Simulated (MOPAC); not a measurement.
Property calculation, with input and output: B2SiH5SCl (charge +1) (part 1 of 2)

- system: B2SiH5SCl, charge +1, multiplicity 2
- method: PM7-, ROHF, COSMO solvent hexane (MOPAC 23.2.5)

The geometry is that of the parent species in another charge or spin state. The geometry comes from this level: GFN2-xTB.

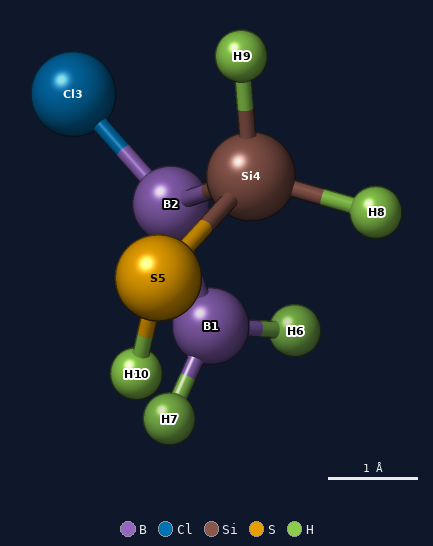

Figure 1. The structure as given in the input (ball-and-stick view, seen at an oblique angle; atoms are numbered from 1 in the order of the input).

**Input (b2clh5ssi.mop)**
```
PM7- PL RHF EPS=1.88 1SCF DISP VECTORS DOUBLET DENSITY CHARGE=1 OPEN(1,1) AUX(PRECISION=6) T=10M THREADS=1
B2ClH5SSi charge 1

B     0.000000  0    0.000000  0    0.000000  0   0   0   0
B     1.608283  1    0.000000  0    0.000000  0   1   0   0
Cl    1.716519  1  132.668340  1    0.000000  0   2   1   0
Si    1.995947  1  113.430270  1  179.964260  1   2   1   3
S     2.170271  1  108.452430  1  -81.407580  1   4   2   1
H     1.173402  1  121.503390  1   93.571760  1   1   2   3
H     1.173626  1  114.478320  1 -170.166290  1   1   6   2
H     1.468661  1  117.348830  1   37.246610  1   4   2   1
H     1.461939  1  107.273670  1  106.872510  1   4   8   5
H     1.323991  1   97.585220  1  160.690070  1   5   4   9
```

Launch command:
```bash
mopac b2clh5ssi.mop
```

**What the program printed**
```
MOPAC v23.2.5
PM7- CALCULATION RESULTS

 *  PM7        - The PM7 Hamiltonian to be used
 *  DOUBLET    - SPIN STATE DEFINED AS A DOUBLET
 *  RHF        - RESTRICTED HARTREE-FOCK CALCULATION
 *
 *
 *
 *                 CHARGE ON SYSTEM = +1
 *
 *
 *
 *  OPEN(M,N)  - THERE ARE 1 ELECTRONS IN 1 LEVELS
 *  EPS=1.88   - USE COSMO IMPLICIT SOLVATION MODEL
 *  1SCF       - DO 1 SCF AND THEN STOP
 *  THREADS=1  - MULTI-THREADING NOT USED
 *  AUX        - OUTPUT AUXILIARY INFORMATION
 *  VECTORS    - FINAL EIGENVECTORS TO BE PRINTED
 *  DENSITY    - FINAL DENSITY MATRIX TO BE PRINTED
 *  DISP       - PRINT DISPERSION AND HYDROGEN BOND ENERGIES
 *  PL         - MONITOR CONVERGENCE IN DENSITY MATRIX
PM7- PL RHF EPS=1.88 1SCF DISP VECTORS DOUBLET DENSITY CHARGE=1 OPEN(1,1) AUX(PRECISION=6) T=10M THREADS=1
 B2ClH5SSi charge 1

  ATOM    CHEMICAL      BOND LENGTH      BOND ANGLE     TWIST ANGLE
 NUMBER    SYMBOL       (ANGSTROMS)      (DEGREES)       (DEGREES)
   (I)                     NA:I           NB:NA:I       NC:NB:NA:I       NA    NB    NC
     1       B          0.00000000       0.0000000       0.0000000        0     0     0
     2       B          1.60828300  *    0.0000000       0.0000000        1     0     0
     3      Cl          1.71651900  *  132.6683400  *    0.0000000        2     1     0
     4      Si          1.99594700  *  113.4302700  *  179.9642600  *     2     1     3
     5       S          2.17027100  *  108.4524300  *  -81.4075800  *     4     2     1
     6       H          1.17340200  *  121.5033900  *   93.5717600  *     1     2     3
     7       H          1.17362600  *  114.4783200  * -170.1662900  *     1     6     2
     8       H          1.46866100  *  117.3488300  *   37.2466100  *     4     2     1
     9       H          1.46193900  *  107.2736700  *  106.8725100  *     4     8     5
    10       H          1.32399100  *   97.5852200  *  160.6900700  *     5     4     9

          CARTESIAN COORDINATES

    NO.       ATOM           X           Y           Z

     1         B          0.0000      0.0000      0.0000
     2         B          1.6083      0.0000      0.0000
     3        Cl          2.7717      1.2621      0.0000
     4        Si          2.4019     -1.8314      0.0011
     5         S          2.3929     -2.5827      2.0372
     6         H         -0.6132     -0.0623     -0.9985
     7         H         -0.6432     -0.1220      0.9741
     8         H          1.7174     -2.8639     -0.7878
     9         H          3.8259     -1.9125     -0.3200
    10         H          1.2208     -2.0862      2.4015

           Empirical Formula: H5 B2 Cl Si S  =    10 atoms

      MOLECULAR POINT GROUP   :   C1

 DOUBLET STATE CALCULATION

      THERE ARE   13 DOUBLY FILLED LEVELS

      RHF CALCULATION, NO. OF DOUBLY OCCUPIED LEVELS = 13

                       NO. OF SINGLY OCCUPIED LEVELS =    1
 ITERATION   1 PLS= 0.100E+01 0.000E+00 ENERGY     2896.534706 DELTAE 2796.5347061
 ITERATION   2 PLS= 0.118E+01 0.000E+00 ENERGY      322.277927 DELTAE-2574.2567787
 ITERATION   3 PLS= 0.944E-01 0.000E+00 ENERGY      279.555946 DELTAE  -42.7219817
 ITERATION   4 PLS= 0.560E-01 0.000E+00 ENERGY      191.699558 DELTAE  -87.8563878
 ITERATION   5 PLS= 0.194E-01 0.000E+00 ENERGY      243.317406 DELTAE   51.6178485
 ITERATION   6 PLS= 0.178E-01 0.000E+00 ENERGY      241.992744 DELTAE   -1.3246625
 ITERATION   7 PLS= 0.167E-01 0.000E+00 ENERGY      230.682310 DELTAE  -11.3104341
 ITERATION   8 PLS= 0.104E-01 0.000E+00 ENERGY      238.670977 DELTAE    7.9886676
 ITERATION   9 PLS= 0.994E-02 0.000E+00 ENERGY      238.433989 DELTAE   -0.2369881
 ITERATION  10 PLS= 0.941E-02 0.000E+00 ENERGY      230.983759 DELTAE   -7.4502302
 ITERATION  11 PLS= 0.587E-02 0.000E+00 ENERGY      237.117091 DELTAE    6.1333316
 ITERATION  12 PLS= 0.413E-02 0.000E+00 ENERGY      237.055951 DELTAE   -0.0611397
 ITERATION  13 PLS= 0.382E-02 0.000E+00 ENERGY      235.823851 DELTAE   -1.2320996
 ITERATION  14 PLS= 0.257E-02 0.000E+00 ENERGY      236.767355 DELTAE    0.9435035
 ITERATION  15 PLS= 0.210E-02 0.000E+00 ENERGY      236.747929 DELTAE   -0.0194260
 ITERATION  16 PLS= 0.190E-02 0.000E+00 ENERGY      236.346948 DELTAE   -0.4009803
 ITERATION  17 PLS= 0.150E-02 0.000E+00 ENERGY      236.654782 DELTAE    0.3078337
 ITERATION  18 PLS= 0.112E-02 0.000E+00 ENERGY      236.648670 DELTAE   -0.0061119
 ITERATION  19 PLS= 0.102E-02 0.000E+00 ENERGY      236.524040 DELTAE   -0.1246303
 ITERATION  20 PLS= 0.798E-03 0.000E+00 ENERGY      236.619517 DELTAE    0.0954772
 ITERATION  21 PLS= 0.649E-03 0.000E+00 ENERGY      236.617589 DELTAE   -0.0019283
 ITERATION  22 PLS= 0.564E-03 0.000E+00 ENERGY      236.576907 DELTAE   -0.0406818
 ITERATION  23 PLS= 0.466E-03 0.000E+00 ENERGY      236.608294 DELTAE    0.0313869
 ITERATION  24 PLS= 0.353E-03 0.000E+00 ENERGY      236.607693 DELTAE   -0.0006010
 ITERATION  25 PLS= 0.300E-03 0.000E+00 ENERGY      236.595942 DELTAE   -0.0117511
 ITERATION  26 PLS= 0.248E-03 0.000E+00 ENERGY      236.604891 DELTAE    0.0089492
 ITERATION  27 PLS= 0.202E-03 0.000E+00 ENERGY      236.604698 DELTAE   -0.0001927
 ITERATION  28 PLS= 0.176E-03 0.000E+00 ENERGY      236.600622 DELTAE   -0.0040770
 ITERATION  29 PLS= 0.147E-03 0.000E+00 ENERGY      236.603774 DELTAE    0.0031520
 ITERATION  30 PLS= 0.112E-03 0.000E+00 ENERGY      236.603713 DELTAE   -0.0000601
 ITERATION  31 PLS= 0.929E-04 0.000E+00 ENERGY      236.602569 DELTAE   -0.0011443
 ITERATION  32 PLS= 0.781E-04 0.000E+00 ENERGY      236.603438 DELTAE    0.0008690
 ITERATION  33 PLS= 0.639E-04 0.000E+00 ENERGY      236.603419 DELTAE   -0.0000194
 ITERATION  34 PLS= 0.555E-04 0.000E+00 ENERGY      236.603012 DELTAE   -0.0004066
 ITERATION  35 PLS= 0.467E-04 0.000E+00 ENERGY      236.603326 DELTAE    0.0003142
 ITERATION  36 PLS= 0.356E-04 0.000E+00 ENERGY      236.603320 DELTAE   -0.0000061
 ITERATION  37 PLS= 0.293E-04 0.000E+00 ENERGY      236.603206 DELTAE   -0.0001140
 ITERATION  38 PLS= 0.248E-04 0.000E+00 ENERGY      236.603293 DELTAE    0.0000864
 ITERATION  39 PLS= 0.203E-04 0.000E+00 ENERGY      236.603291 DELTAE   -0.0000020
 ITERATION  40 PLS= 0.177E-04 0.000E+00 ENERGY      236.603289 DELTAE   -0.0000016
 ITERATION  41 PLS= 0.159E-04 0.000E+00 ENERGY      236.603288 DELTAE   -0.0000014
 ITERATION  42 PLS= 0.146E-04 0.000E+00 ENERGY      236.603286 DELTAE   -0.0000012
 ITERATION  43 PLS= 0.136E-04 0.000E+00 ENERGY      236.603285 DELTAE   -0.0000011
                           AFTER MECI, ENERGY     205.3577834
 ITERATION   1 PLS= 0.128E-04 0.000E+00 ENERGY      215.501177 DELTAE  115.5011766
 ITERATION   2 PLS= 0.553E-02 0.000E+00 ENERGY      215.387527 DELTAE   -0.1136498
 ITERATION   3 PLS= 0.402E-02 0.000E+00 ENERGY      215.325726 DELTAE   -0.0618004
 ITERATION   4 PLS= 0.293E-02 0.000E+00 ENERGY      215.022115 DELTAE   -0.3036114
 ITERATION   5 PLS= 0.171E-02 0.000E+00 ENERGY      215.221305 DELTAE    0.1991906
 ITERATION   6 PLS= 0.162E-02 0.000E+00 ENERGY      215.214148 DELTAE   -0.0071573
 ITERATION   7 PLS= 0.148E-02 0.000E+00 ENERGY      214.948465 DELTAE   -0.2656835
 ITERATION   8 PLS= 0.709E-03 0.000E+00 ENERGY      215.171617 DELTAE    0.2231527
 ITERATION   9 PLS= 0.546E-03 0.000E+00 ENERGY      215.169449 DELTAE   -0.0021681
 ITERATION  10 PLS= 0.543E-03 0.000E+00 ENERGY      215.116637 DELTAE   -0.0528121
 ITERATION  11 PLS= 0.540E-03 0.000E+00 ENERGY      215.157934 DELTAE    0.0412967
 ITERATION  12 PLS= 0.518E-03 0.000E+00 ENERGY      215.157065 DELTAE   -0.0008694
 ITERATION  13 PLS= 0.473E-03 0.000E+00 ENERGY      215.136343 DELTAE   -0.0207217
 ITERATION  14 PLS= 0.253E-03 0.000E+00 ENERGY      215.152339 DELTAE    0.0159964
 ITERATION  15 PLS= 0.246E-03 0.000E+00 ENERGY      215.151971 DELTAE   -0.0003681
 ITERATION  16 PLS= 0.248E-03 0.000E+00 ENERGY      215.142748 DELTAE   -0.0092229
 ITERATION  17 PLS= 0.221E-03 0.000E+00 ENERGY      215.149913 DELTAE    0.0071643
 ITERATION  18 PLS= 0.205E-03 0.000E+00 ENERGY      215.149757 DELTAE   -0.0001556
 ITERATION  19 PLS= 0.189E-03 0.000E+00 ENERGY      215.145956 DELTAE   -0.0038012
 ITERATION  20 PLS= 0.107E-03 0.000E+00 ENERGY      215.148896 DELTAE    0.0029399
 ITERATION  21 PLS= 0.104E-03 0.000E+00 ENERGY      215.148829 DELTAE   -0.0000662
 ITERATION  22 PLS= 0.105E-03 0.000E+00 ENERGY      215.147193 DELTAE   -0.0016361
 ITERATION  23 PLS= 0.937E-04 0.000E+00 ENERGY      215.148461 DELTAE    0.0012674
 ITERATION  24 PLS= 0.856E-04 0.000E+00 ENERGY      215.148433 DELTAE   -0.0000281
 ITERATION  25 PLS= 0.788E-04 0.000E+00 ENERGY      215.147739 DELTAE   -0.0006936
 ITERATION  26 PLS= 0.454E-04 0.000E+00 ENERGY      215.148276 DELTAE    0.0005371
 ITERATION  27 PLS= 0.439E-04 0.000E+00 ENERGY      215.148264 DELTAE   -0.0000120
 ITERATION  28 PLS= 0.442E-04 0.000E+00 ENERGY      215.147970 DELTAE   -0.0002945
 ITERATION  29 PLS= 0.399E-04 0.000E+00 ENERGY      215.148198 DELTAE    0.0002280
 ITERATION  30 PLS= 0.361E-04 0.000E+00 ENERGY      215.148193 DELTAE   -0.0000051
 ITERATION  31 PLS= 0.333E-04 0.000E+00 ENERGY      215.148188 DELTAE   -0.0000044
 ITERATION  32 PLS= 0.311E-04 0.000E+00 ENERGY      215.148184 DELTAE   -0.0000039
 ITERATION  33 PLS= 0.294E-04 0.000E+00 ENERGY      215.148181 DELTAE   -0.0000036
 ITERATION  34 PLS= 0.279E-04 0.000E+00 ENERGY      215.148177 DELTAE   -0.0000033
 ITERATION  35 PLS= 0.266E-04 0.000E+00 ENERGY      215.148174 DELTAE   -0.0000030
 ITERATION  36 PLS= 0.254E-04 0.000E+00 ENERGY      215.148172 DELTAE   -0.0000028
 ITERATION  37 PLS= 0.243E-04 0.000E+00 ENERGY      215.148169 DELTAE   -0.0000026
 ITERATION  38 PLS= 0.233E-04 0.000E+00 ENERGY      215.148167 DELTAE   -0.0000023
 ITERATION  39 PLS= 0.223E-04 0.000E+00 ENERGY      215.148165 DELTAE   -0.0000022
 ITERATION  40 PLS= 0.214E-04 0.000E+00 ENERGY      215.148163 DELTAE   -0.0000020
 ITERATION  41 PLS= 0.205E-04 0.000E+00 ENERGY      215.148161 DELTAE   -0.0000018
 ITERATION  42 PLS= 0.196E-04 0.000E+00 ENERGY      215.148159 DELTAE   -0.0000017
 ITERATION  43 PLS= 0.188E-04 0.000E+00 ENERGY      215.148158 DELTAE   -0.0000016
 ITERATION  44 PLS= 0.181E-04 0.000E+00 ENERGY      215.148156 DELTAE   -0.0000014
 ITERATION  45 PLS= 0.173E-04 0.000E+00 ENERGY      215.148155 DELTAE   -0.0000013
 ITERATION  46 PLS= 0.166E-04 0.000E+00 ENERGY      215.148154 DELTAE   -0.0000012
 ITERATION  47 PLS= 0.159E-04 0.000E+00 ENERGY      215.148152 DELTAE   -0.0000011
 ITERATION  48 PLS= 0.153E-04 0.000E+00 ENERGY      215.148151 DELTAE   -0.0000010
                           AFTER MECI, ENERGY     182.0904464

 -------------------------------------------------------------------------------
 PM7- PL RHF EPS=1.88 1SCF DISP VECTORS DOUBLET DENSITY CHARGE=1 OPEN(1,1) AUX(PRECISION=6) T=10M THREADS=1
 B2ClH5SSi charge 1

     1SCF WAS SPECIFIED, SO BFGS WAS NOT USED
     SCF FIELD WAS ACHIEVED

                              PM7- CALCULATION

          FINAL HEAT OF FORMATION =        182.09045 KCAL/MOL =     761.86643 KJ/MOL

          TOTAL ENERGY            =     -16544.23524 KCAL/MOL = ELECTRONIC ENERGY + CORE-CORE REPULSION + SOLVATION ENERGY
          ENERGY OF ATOMS         =      16726.32569 KCAL/MOL
                              SUM =        182.09045 KCAL/MOL
          DISPERSION ENERGY       =          0.00000 KCAL/MOL
                              SUM =        182.09045 KCAL/MOL = FINAL HEAT OF FORMATION

          VAN DER WAALS AREA      =        156.38 SQUARE ANGSTROMS

          TOTAL ENERGY            =       -717.42594 EV
          ELECTRONIC ENERGY       =      -1537.97004 EV
          CORE-CORE REPULSION     =        820.54410 EV

          DIELECTRIC ENERGY       =         -0.95050 EV
          COSMO AREA              =        156.38 SQUARE ANGSTROMS
          COSMO VOLUME            =        155.54 CUBIC ANGSTROMS

          IONIZATION POTENTIAL    =         13.173340 EV          STATE:   1 DOUBLET A
          HOMO (SOMO) LUMO (EV)   =      -12.689 (-10.306) -4.736
          NO. OF FILLED LEVELS    =         13
          AND NO. OF OPEN LEVELS  =          1
          MOLECULAR WEIGHT        =        122.2580         POINT GROUP:  C1

          MOLECULAR DIMENSIONS (Angstroms)

            Atom       Atom       Distance
            H     9    H     7     4.98531
           Cl     3    S     5     4.33747
            H     8    H    10     2.74609

          SCF CALCULATIONS        =          2

          WALL-CLOCK TIME         =      0.188 SECONDS
          COMPUTATION TIME        =      0.074 SECONDS

  ATOM    CHEMICAL      BOND LENGTH      BOND ANGLE     TWIST ANGLE
 NUMBER    SYMBOL       (ANGSTROMS)      (DEGREES)       (DEGREES)
   (I)                     NA:I           NB:NA:I       NC:NB:NA:I       NA    NB    NC
     1       B          0.00000000       0.0000000       0.0000000        0     0     0
     2       B          1.60828300  *    0.0000000       0.0000000        1     0     0
     3      Cl          1.71651900  *  132.6683400  *    0.0000000        2     1     0
     4      Si          1.99594700  *  113.4302700  *  179.9642600  *     2     1     3
     5       S          2.17027100  *  108.4524300  *  -81.4075800  *     4     2     1
     6       H          1.17340200  *  121.5033900  *   93.5717600  *     1     2     3
     7       H          1.17362600  *  114.4783200  * -170.1662900  *     1     6     2
     8       H          1.46866100  *  117.3488300  *   37.2466100  *     4     2     1
     9       H          1.46193900  *  107.2736700  *  106.8725100  *     4     8     5
    10       H          1.32399100  *   97.5852200  *  160.6900700  *     5     4     9

                             CARTESIAN COORDINATES

   1    B        0.000000000     0.000000000     0.000000000
   2    B        1.608283000     0.000000000     0.000000000
   3   Cl        2.771659715     1.262137907     0.000000000
   4   Si        2.401936785    -1.831370195     0.001142373
   5    S        2.392865598    -2.582690451     2.037195369
   6    H       -0.613160055    -0.062326850    -0.998510072
   7    H       -0.643213443    -0.121980812     0.974061156
   8    H        1.717415340    -2.863856733    -0.787760075
   9    H        3.825856338    -1.912540144    -0.319996517
  10    H        1.220819572    -2.086151927     2.401488900

           Empirical Formula: H5 B2 Cl Si S  =    10 atoms

      MOLECULAR POINT GROUP   :   C1

                EIGENVECTORS

   Root No.       5         6         7         8         9        10        11        12

                 5 A       6 A       7 A       8 A       9 A      10 A      11 A      12 A

               -17.692   -17.056   -16.115   -15.662   -15.298   -14.887   -14.403   -14.277

  S   B    1    0.1886    0.1270    0.0529   -0.0391   -0.0107   -0.0381    0.0077    0.0154
  Px  B    1   -0.1902   -0.0587   -0.1509    0.1009    0.0262    0.4492    0.0255    0.2704
  Py  B    1   -0.0431    0.0346   -0.0319   -0.0736    0.0227    0.0155    0.0164   -0.0197
  Pz  B    1   -0.0106   -0.0161    0.0653    0.1591    0.4721   -0.1292   -0.5137    0.1933
  S   B    2   -0.2981    0.0496   -0.0774    0.0878   -0.0281    0.1678    0.0135    0.1497
  Px  B    2   -0.3385   -0.0168    0.0576    0.0306   -0.0715   -0.3478   -0.0233   -0.1618
  Py  B    2   -0.1562    0.1811   -0.1554   -0.3933    0.1749   -0.1040   -0.0109   -0.1550
  Pz  B    2   -0.0153    0.0067    0.0357    0.1318    0.2872   -0.0474    0.0845    0.0178
  S  Cl    3    0.2072   -0.0474    0.0383    0.0402   -0.0107    0.0304    0.0009    0.0111
  Px Cl    3    0.3551   -0.1963    0.3116    0.4531   -0.2844   -0.2542    0.0251    0.1038
  Py Cl    3    0.5291   -0.0641   -0.0317   -0.1098    0.1697    0.5077   -0.0016    0.0496
  Pz Cl    3   -0.0097    0.0027    0.0394    0.2155    0.5686   -0.1493    0.7207    0.0715
  x2 Cl    3    0.0044    0.0044   -0.0043   -0.0045    0.0024    0.0010    0.0000   -0.0006
  xz Cl    3    0.0005    0.0004   -0.0011   -0.0018   -0.0056    0.0009   -0.0005   -0.0006
  z2 Cl    3    0.0035   -0.0011   -0.0010    0.0009    0.0002   -0.0011    0.0001   -0.0009
  yz Cl    3    0.0007   -0.0008   -0.0005   -0.0033   -0.0051    0.0008   -0.0026    0.0003
  xy Cl    3   -0.0079    0.0017   -0.0049    0.0007   -0.0001    0.0012    0.0000    0.0012
  S  Si    4    0.0278   -0.1322    0.0314    0.0384    0.0099    0.0643   -0.0035   -0.0174
  Px Si    4   -0.0099    0.2599    0.5406   -0.3298    0.0909    0.0675    0.0180   -0.0118
  Py Si    4   -0.2899    0.0795    0.3111    0.2961   -0.1579    0.1929    0.0178    0.1717
  Pz Si    4   -0.0301    0.2882    0.0228    0.3036    0.0587    0.1570   -0.0513   -0.3775
  x2 Si    4    0.0502   -0.0026    0.0789   -0.0432    0.0205    0.0403    0.0028    0.0004
  xz Si    4    0.0195    0.0261   -0.0591    0.0079   -0.0249   -0.0206    0.0134    0.0286
  z2 Si    4    0.0182    0.0201   -0.0259    0.0213    0.0062    0.0068   -0.0059   -0.0437
  yz Si    4   -0.0017   -0.0664   -0.0024   -0.0026    0.0381   -0.0161    0.0170    0.0198
  xy Si    4    0.0094   -0.0469   -0.0289   -0.0240    0.0063   -0.0579   -0.0022   -0.0307
  S   S    5    0.0457    0.2633   -0.0947   -0.0332   -0.0769   -0.0934    0.0279    0.2482
  Px  S    5    0.1130    0.5108   -0.1134    0.0883   -0.0830   -0.0536    0.0276    0.3154
  Py  S    5   -0.0809   -0.1254    0.1716    0.1428    0.0619    0.1866   -0.0190   -0.2980
  Pz  S    5   -0.1264   -0.2078    0.1703   -0.2298   -0.0932   -0.1129    0.0924    0.5463
  x2  S    5   -0.0182   -0.0869    0.0354   -0.0402    0.0133    0.0050   -0.0002   -0.0317
  xz  S    5    0.0161    0.0390   -0.0468    0.0326   -0.0050   -0.0080   -0.0053   -0.0044
  z2  S    5    0.0328    0.0783   -0.0516    0.0379    0.0053    0.0011   -0.0119   -0.0487
  yz  S    5   -0.0057   -0.0379    0.0060   -0.0489   -0.0062   -0.0261    0.0089    0.0573
  xy  S    5    0.0240    0.0901   -0.0380    0.0156   -0.0158   -0.0191    0.0028    0.0553
  S   H    6    0.2026    0.1192    0.0562   -0.1553   -0.2914   -0.1188    0.3061   -0.2055
  S   H    7    0.1976    0.1003    0.1372    0.0239    0.2521   -0.2831   -0.3135    0.0183
  S   H    8    0.1548   -0.3375   -0.3331   -0.1232    0.0367   -0.1739    0.0140    0.0654
  S   H    9    0.0394    0.0142    0.4220   -0.2785    0.0795    0.0939    0.0195    0.0480
  S   H   10   -0.1211   -0.4051    0.1807   -0.1104    0.0496    0.0470    0.0002   -0.1173

   Root No.      13        14        15        16        17        18        19        20

                13 A      14 A      15 A      16 A      17 A      18 A      19 A      20 A

               -12.689   -10.306    -4.736    -4.579    -4.255    -4.145    -4.115    -4.080
```
